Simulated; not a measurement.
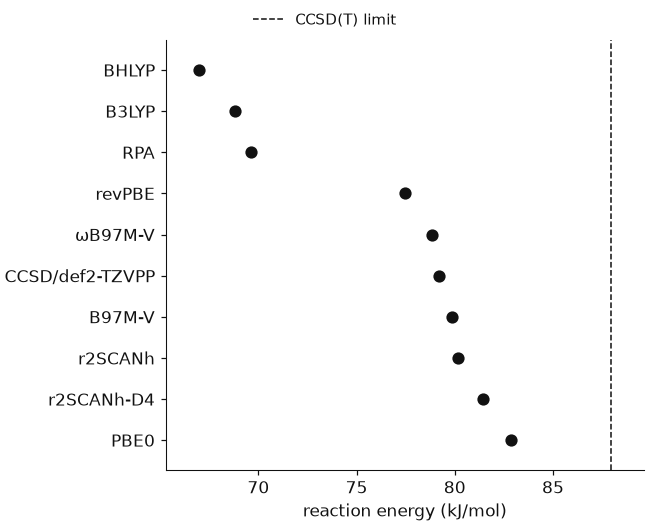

Electronic reaction energy of C₄H₁₁B (BCC(C)C) + HF (F) → C₄H₉F (CC(C)CF) + BH₃ (B) (SMILES in brackets) at several levels (functionals in def2-TZVPP unless a basis is named), isolated molecules at PBE0-D4 triple-zeta geometries, minima by their frequencies, no zero-point or thermal terms. The line is frozen-core CCSD(T) at the basis limit (MP2 extrapolated from triple and quadruple zeta, plus CCSD(T) less MP2 in a smaller set). RPA holds a correlation term that converges slowly with the basis, so part of the distance to the limit is basis error. No dispersion term is added to BHLYP, B3LYP, revPBE, r2SCANh and PBE0. The distance of CCSD/def2-TZVPP to the limit includes basis error. The limit lies 6.1 kJ/mol from CCSD(T)/def2-TZVPP, so the line itself is uncertain by a part of that.

Q: What do zero-point energy and temperature add?

A: Zero-point change 0.9 kJ/mol; at 298.15 K and 1 bar the CCSD(T) limit plus thermal terms gives an enthalpy of reaction of 87.6 and a free energy of 87.6 kJ/mol (harmonic PBE0-D4 modes, ideal gas).

Q: What range do the values span, the line included?

A: From 67.0 kJ/mol (BHLYP) to 88.0 kJ/mol (CCSD(T) limit).

Caveats: one conformer of each flexible molecule.
